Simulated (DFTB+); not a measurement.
**Run report: Sn$_{2}$Cl$_{4}$, geometry relaxation**

Sn$_{2}$Cl$_{4}$ (Sn2(Cl)4), computed with GFN2-xTB, R-SCC, dispersion built in (DFTB+ 25.1).

The geometry comes from this level: GFN2-xTB.

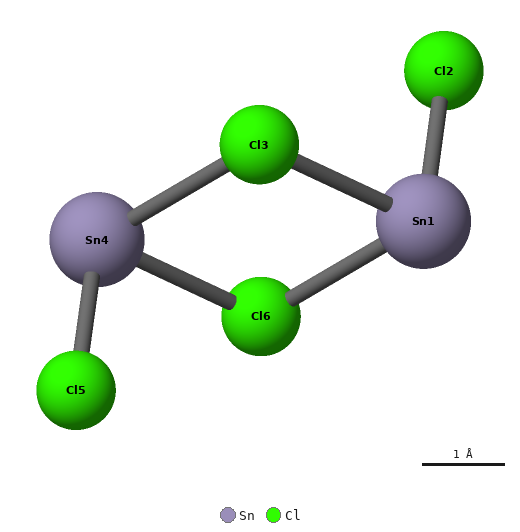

The structure as given in the input (ball-and-stick view, seen at a tilt; atoms are numbered from 1 in the order of the input). Sticks mark near contacts.

**Input (dftb_in.hsd)**
```
Geometry = GenFormat {
  6 C
  Sn Cl
     1  1      0.107360      0.393710      1.958060
     2  2     -2.069660     -0.201100      2.610050
     3  2      0.524940     -1.595010      0.292430
     4  1     -0.107920     -0.394270     -1.955460
     5  2      2.068220      0.200730     -2.613880
     6  2     -0.522930      1.595950     -0.291190
}
Driver = GeometryOptimisation {
  Optimiser = Rational {}
  MaxSteps = 200
  Convergence = {
    GradElem = 0.003
  }
  AppendGeometries = Yes
}
Hamiltonian = xTB {
  Method = "GFN2-xTB"
  SCCTolerance = 1e-08
  Filling = Fermi {
    Temperature [Kelvin] = 300
  }
}
Analysis = {
  PrintForces = Yes
}
Options = {
  WriteResultsTag = Yes
}
ParserOptions = {
  ParserVersion = 14
}
```

Machine: 1 thread of AMD EPYC (Zen 5), 32 GiB of memory available, shared host.

Launch command:
```bash
dftb+ > output.log
```

**The program's output**
```
|  DFTB+ development version (commit: a23bfb2)

Reading input file 'dftb_in.hsd'
Parser version: 14

--------------------------------------------------------------------------------

Processed input in HSD format written to 'dftb_pin.hsd'

Starting initialization...
--------------------------------------------------------------------------------
OpenMP threads:              1
Chosen random seed:          127872721
Current stacksize:           unlimited
Mode:                        Geometry optimisation relaxation
Self consistent charges:     Yes
SCC-tolerance:                 0.100000E-07
Max. scc iterations:                    100
Shell resolved Hubbard:      Yes
Spin polarisation:           No
Nr. of up electrons:            18.000000
Nr. of down electrons:          18.000000
Periodic boundaries:         No
Electronic solver:           Relatively robust
Mixer:                       Broyden mixer
Mixing parameter:                  0.200000
Nr. of chrg. vec. in memory:            100
Max. SCC-cycles:                        100
Max. nr. of geometry steps:             200
tblite library version:      0.3.0
-> parametrization:          GFN2-xTB
-> repulsion:                Yes
-> dispersion:               Yes
-> halogen bonding:          No
-> electrostatics:           Yes
   -> isotropic:             Yes
   -> anisotropic:           Yes
   -> third-order:           Yes
Electronic temperature:              0.950045E-03 H      0.258520E-01 eV
Initial charges:             Set automatically (system chrg:   0.000E+00)
Included shells:            Sn:  s, p, d
                            Cl:  s, p, d
Extra options:
                             Mulliken analysis
                             Force calculation
Force type                   original

--------------------------------------------------------------------------------

***  Geometry step: 0

 iSCC Total electronic   Diff electronic      SCC error
    1   -0.22486821E+02    0.00000000E+00    0.17491951E+01
    2   -0.22733300E+02   -0.22486821E+02    0.21162168E+01
    3   -0.22732361E+02   -0.24647898E+00    0.21205855E+01
    4   -0.22719303E+02    0.93931473E-03    0.43188339E+00
    5   -0.22730528E+02    0.13057363E-01    0.52694686E+00
    6   -0.22743629E+02   -0.11224696E-01    0.70055841E-01
    7   -0.22745596E+02   -0.13101021E-01    0.42374043E-01
    8   -0.22746268E+02   -0.19662829E-02    0.41562651E-01
    9   -0.22746638E+02   -0.67278316E-03    0.25493546E-01
   10   -0.22746915E+02   -0.37012526E-03    0.95616905E-02
   11   -0.22746930E+02   -0.27695081E-03    0.12062018E-01
   12   -0.22747012E+02   -0.14368733E-04    0.29794392E-02
   13   -0.22747015E+02   -0.82113634E-04    0.30928441E-02
   14   -0.22747011E+02   -0.26778701E-05    0.93801839E-03
   15   -0.22747009E+02    0.34400908E-05    0.30927629E-03
   16   -0.22747009E+02    0.24153889E-05    0.14007894E-03
   17   -0.22747009E+02   -0.40690931E-06    0.10913090E-03
   18   -0.22747009E+02    0.19810010E-06    0.13449514E-04
   19   -0.22747009E+02   -0.26164696E-06    0.12135288E-04
   20   -0.22747009E+02   -0.43725151E-07    0.20477678E-04
   21   -0.22747009E+02   -0.13767345E-07    0.19610585E-05
   22   -0.22747009E+02    0.55043497E-07    0.18817668E-05
   23   -0.22747009E+02    0.19050539E-08    0.18784598E-06
   24   -0.22747009E+02    0.20828068E-08    0.84434271E-06
   25   -0.22747009E+02    0.19856721E-08    0.76302705E-06
   26   -0.22747009E+02   -0.15439845E-08    0.11125446E-06
   27   -0.22747009E+02   -0.68137140E-09    0.63758838E-07
   28   -0.22747009E+02    0.38006931E-10    0.12313608E-08

Total Energy:                      -22.7549609437 H         -619.1940 eV
Extrapolated to 0K:                -22.7549609437 H         -619.1940 eV
Total Mermin free energy:          -22.7549609437 H         -619.1940 eV
Force related energy:              -22.7549609437 H         -619.1940 eV

total energy  -2.2754961E+01 H       energy change -2.2754961E+01 H
gradient norm  3.0818358E-04 H/a0    max. gradient  1.8926684E-04 H/a0
step length    0.0000000E+00 a0      max. step      0.0000000E+00 a0

Geometry converged

--------------------------------------------------------------------------------
--------------------------------------------------------------------------------
SCC                                    +       0.02 ( 83.3%)       0.04 ( 93.5%)
--------------------------------------------------------------------------------
Missing                                +       0.00 ( 16.7%)       0.00 (  6.5%)
Total                                  =       0.02 (100.0%)       0.05 (100.0%)
--------------------------------------------------------------------------------
```

**File detailed.out**
```
Fermi distribution function

Geometry optimization step: 0

********************************************************************************
 iSCC Total electronic   Diff electronic      SCC error
   28   -0.22747009E+02    0.38006931E-10    0.12313608E-08
********************************************************************************

 Total charge:    -0.00000000

 Atomic gross charges (e)
 Atom           Charge
    1       0.50796244
    2      -0.19800537
    3      -0.30953487
    4       0.50799653
    5      -0.19863558
    6      -0.30978314

Nr. of electrons (up):     36.00000000
Atom populations (up)
 Atom       Population
    1       3.49203756
    2       7.19800537
    3       7.30953487
    4       3.49200347
    5       7.19863558
    6       7.30978314

l-shell populations (up)
 Atom Sh.   l       Population
    1   1   0       1.99512381
    1   2   1       1.02861222
    1   3   2       0.46830153
    2   1   0       1.95281114
    2   2   1       5.24207697
    2   3   2       0.00311726
    3   1   0       1.98078402
    3   2   1       5.32786556
    3   3   2       0.00088529
    4   1   0       1.99517096
    4   2   1       1.02857327
    4   3   2       0.46825924
    5   1   0       1.95291207
    5   2   1       5.24263608
    5   3   2       0.00308742
    6   1   0       1.98080248
    6   2   1       5.32810120
    6   3   2       0.00087947

Orbital populations (up)
 Atom Sh.   l   m       Population  Label
    1   1   0   0       1.99512381  s
    1   2   1  -1       0.28380930  p_y
    1   2   1   0       0.30809492  p_z
    1   2   1   1       0.43670799  p_x
    1   3   2  -2       0.04061750  d_xy
    1   3   2  -1       0.13482147  d_yz
    1   3   2   0       0.05797688  d_z2
    1   3   2   1       0.09332707  d_xz
    1   3   2   2       0.14155862  d_x2-y2
    2   1   0   0       1.95281114  s
    2   2   1  -1       1.80040227  p_y
    2   2   1   0       1.81865949  p_z
    2   2   1   1       1.62301520  p_x
    2   3   2  -2       0.00074789  d_xy
    2   3   2  -1       0.00048623  d_yz
    2   3   2   0       0.00020487  d_z2
    2   3   2   1       0.00125756  d_xz
    2   3   2   2       0.00042071  d_x2-y2
    3   1   0   0       1.98078402  s
    3   2   1  -1       1.79414645  p_y
    3   2   1   0       1.67365284  p_z
    3   2   1   1       1.86006627  p_x
    3   3   2  -2       0.00012861  d_xy
    3   3   2  -1      -0.00004371  d_yz
    3   3   2   0       0.00065577  d_z2
    3   3   2   1       0.00021769  d_xz
    3   3   2   2      -0.00007308  d_x2-y2
    4   1   0   0       1.99517096  s
    4   2   1  -1       0.28385946  p_y
    4   2   1   0       0.30820272  p_z
    4   2   1   1       0.43651109  p_x
    4   3   2  -2       0.04101272  d_xy
    4   3   2  -1       0.13433901  d_yz
    4   3   2   0       0.05812686  d_z2
    4   3   2   1       0.09335292  d_xz
    4   3   2   2       0.14142773  d_x2-y2
    5   1   0   0       1.95291207  s
    5   2   1  -1       1.80059845  p_y
    5   2   1   0       1.81848170  p_z
    5   2   1   1       1.62355593  p_x
    5   3   2  -2       0.00073826  d_xy
    5   3   2  -1       0.00048774  d_yz
    5   3   2   0       0.00020389  d_z2
    5   3   2   1       0.00124385  d_xz
    5   3   2   2       0.00041368  d_x2-y2
    6   1   0   0       1.98080248  s
    6   2   1  -1       1.79405873  p_y
    6   2   1   0       1.67383698  p_z
    6   2   1   1       1.86020548  p_x
    6   3   2  -2       0.00012651  d_xy
    6   3   2  -1      -0.00004594  d_yz
    6   3   2   0       0.00065441  d_z2
    6   3   2   1       0.00021883  d_xz
    6   3   2   2      -0.00007435  d_x2-y2

Fermi level:                        -0.3404023341 H           -9.2628 eV
Band energy:                       -22.6256540974 H         -615.6754 eV
TS:                                  0.0000000000 H            0.0000 eV
Band free energy (E-TS):           -22.6256540974 H         -615.6754 eV
Extrapolated E(0K):                -22.6256540974 H         -615.6754 eV
Input / Output electrons (q):     36.0000000000     36.0000000000

Energy H0:                         -22.7225307026 H         -618.3115 eV
Energy SCC:                         -0.0244784305 H           -0.6661 eV
Total Electronic energy:           -22.7470091330 H         -618.9776 eV
Repulsive energy:                    0.0026346788 H            0.0717 eV
Total energy:                      -22.7549609437 H         -619.1940 eV
Extrapolated to 0:                 -22.7549609437 H         -619.1940 eV
Total Mermin free energy:          -22.7549609437 H         -619.1940 eV
Force related energy:              -22.7549609437 H         -619.1940 eV

Non-constrained calculation

SCC converged

Full geometry written in geo_end.{xyz|gen}

Total Forces
    1      0.000110039987      0.000061810165      0.000036422022
    2     -0.000118045500     -0.000034604052      0.000052720729
    3      0.000048046834     -0.000095852876      0.000071744731
    4      0.000014479945      0.000032794689     -0.000189266837
    5     -0.000043910056     -0.000018015416      0.000028141131
    6     -0.000010611210      0.000053867490      0.000000238223

Maximal derivative component:        0.189267E-03 au

Dipole moment:   -0.00206960   -0.00146020    0.00714837 au
Dipole moment:   -0.00526040   -0.00371145    0.01816934 Debye

Geometry converged
```

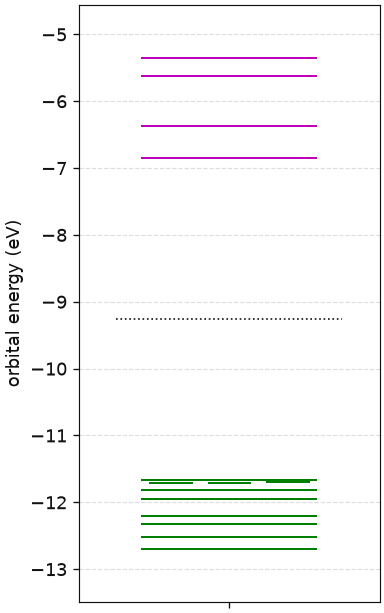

Orbital energies near the frontier; the dotted line parts filled from empty levels, and levels within 0.02 eV of each other stand side by side. Highest filled −11.67 eV, lowest empty −6.85 eV, 4.82 eV apart.

**Summary**

```json
{"quantity": "outcome", "value": "converged"}
{"quantity": "Mermin free energy", "value": "−22.754961 hartree"}
{"quantity": "basis functions", "value": "54"}
{"quantity": "largest force", "value": "0.010 eV/Å"}
{"quantity": "HOMO", "value": "−11.67 eV"}
{"quantity": "LUMO", "value": "−6.85 eV"}
{"quantity": "dipole moment", "value": "0.02 D"}
{"quantity": "peak memory", "value": "0.073 GiB"}
```

**Remarks**

Settings chosen away from the usual ones: gtol. These settings are looser than, or depart from, a standard set-up, so the numbers are not reference values for this system.

Timing: the DFTB+ run behind this (6 atoms in its input) needed 0.08 s of wall time on one thread of AMD EPYC 9R45 (Zen 5). The machine was shared with other jobs, which can slow a run.
